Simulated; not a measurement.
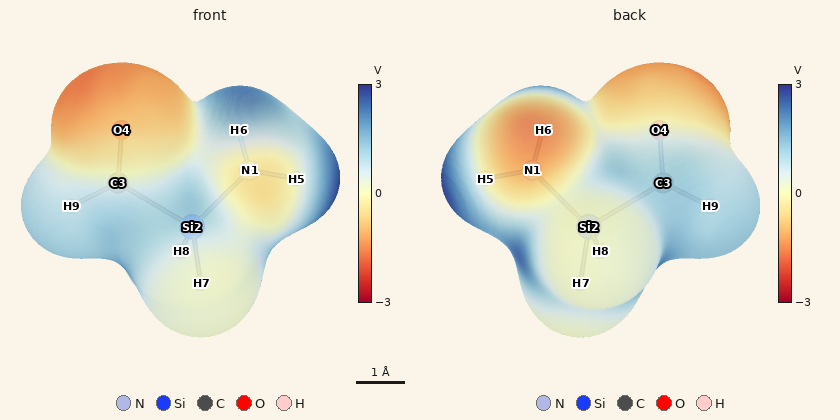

Figure. CH5NOSi (SMILES N[SiH2]C=O). The electrostatic potential painted on the density surface at 0.004 e/bohr³, seen from the front and from behind; the colour scale runs from red (negative) to blue (positive).

Method: RKS PBE0/def2-mTZVP.

Input file:

```
crystal:
  periodic: [false, false, false]
  atoms:
    - { symbol: "N", position_ang: [-0.75674, 0.80004, -0.96143] }
    - { symbol: Si, position_ang: [0.29422, -0.45911, -0.48622] }
    - { symbol: C, position_ang: [0.27968, -0.3279, 1.42288] }
    - { symbol: O, position_ang: [-0.20762, 0.59814, 2.02185] }
    - { symbol: H, position_ang: [-0.84877, 1.11461, -1.91163] }
    - { symbol: H, position_ang: [-0.96398, 1.53438, -0.30273] }
    - { symbol: H, position_ang: [1.69996, -0.35581, -0.90247] }
    - { symbol: H, position_ang: [-0.25627, -1.75606, -0.88105] }
    - { symbol: H, position_ang: [0.75953, -1.14829, 2.0008] }
basis:
  gaussian: { orbitals: def2-mTZVP }
hamiltonian:
  xc: pbe0
relax:
  f_tol: 0.015
  max_steps: 40
output:
  orbitals: {}
```

Launched as:

```sh
dft run input.yaml --threads 2 --pin off --max-ram 3072MiB --backend cpu --events-out ev --progress --plain --runs-dir out
```

The fields are those of the run's last geometry, not of the input's.

Q: Where is the surface potential most negative and most positive?

A: The most negative region (about −1.6 V, or −37 kcal/mol for a unit charge) lies over O4, the most positive (about +2.7 V, or +62 kcal/mol for a unit charge) over H5. O4 is a likely acceptor of a hydrogen bond.

Run time: the PBE0/def2-mTZVP relaxation behind this (9 atoms in its input) needed 16 s (wall time) on 2 threads of Intel Xeon Platinum 8488C (Sapphire Rapids), with a peak memory of 0.21 GiB. The host was shared with other jobs. The program was a development build.
